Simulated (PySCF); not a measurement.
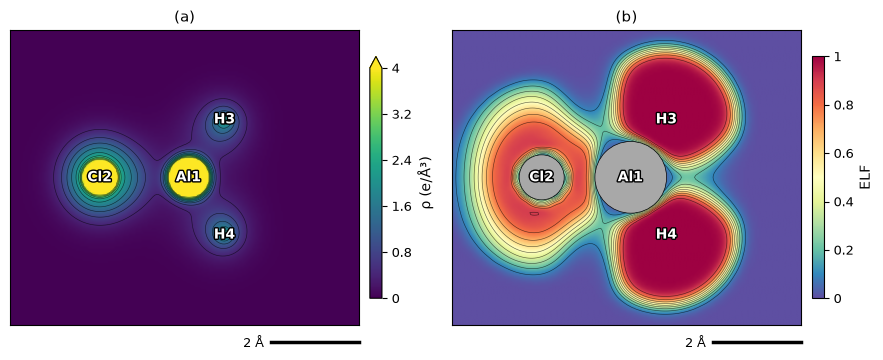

AlClH2 (SMILES [AlH2][Cl]). (a) total electron density; (b) electron localisation function on the molecular plane. Grey discs cover the atomic cores in the ELF map.

Geometry: GFN2-xTB.

Computed with PBE0/pcSseg-1, SCF density, gas phase, non-relativistic (PySCF 2.14.0).

Q: Read the bonding off the picture.

A:
- Atoms in the plane: Al, Cl and H.
- Al–Cl (2.01 Å): the density is about 0.85 e/Å³ at the midpoint; the ELF peaks at about 0.90 in the valence shell of Cl, 0.9 Å from its nucleus, and is about 0.80 at the midpoint.
- Al–H (1.54 Å): ρ is about 0.6 e/Å³ halfway; the ELF climbs to about 1 towards the hydrogen.
- The ELF also peaks beside Cl2, away from the bonds: lone-pair regions.

Cost: the PBE0/pcSseg-1 NMR shielding run behind this (4 atoms in its input) needed 3.3 s of wall time on one thread of Arm Neoverse V1, with a peak memory of 0.28 GiB. The host was shared with other jobs.
